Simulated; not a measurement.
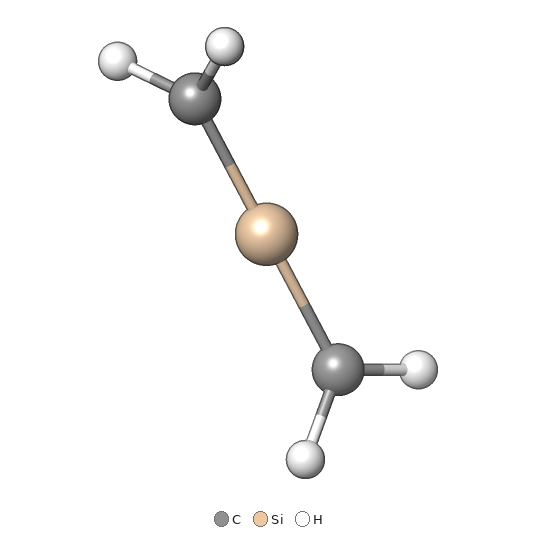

The computed structure is the end point of a PBE0-D4/def2-TZVP optimisation. No frequency run is at hand to confirm it as a minimum. Level of theory: RKS PBE0-D4/def2-TZVPP.

What does the calculation give?

The species is C2H4Si.
- HOMO energy (Kohn–Sham orbital): −6.84 eV
- LUMO energy (Kohn–Sham orbital): −0.82 eV
- HOMO–LUMO gap: 6.02 eV
- dispersion correction: −9.3 kJ/mol

Cost: the PBE0-D4/def2-TZVPP run behind this (7 atoms in its input) took 1.8 s (wall time) on 2 threads of Arm Neoverse V1. The host was shared, and the program was a development build.
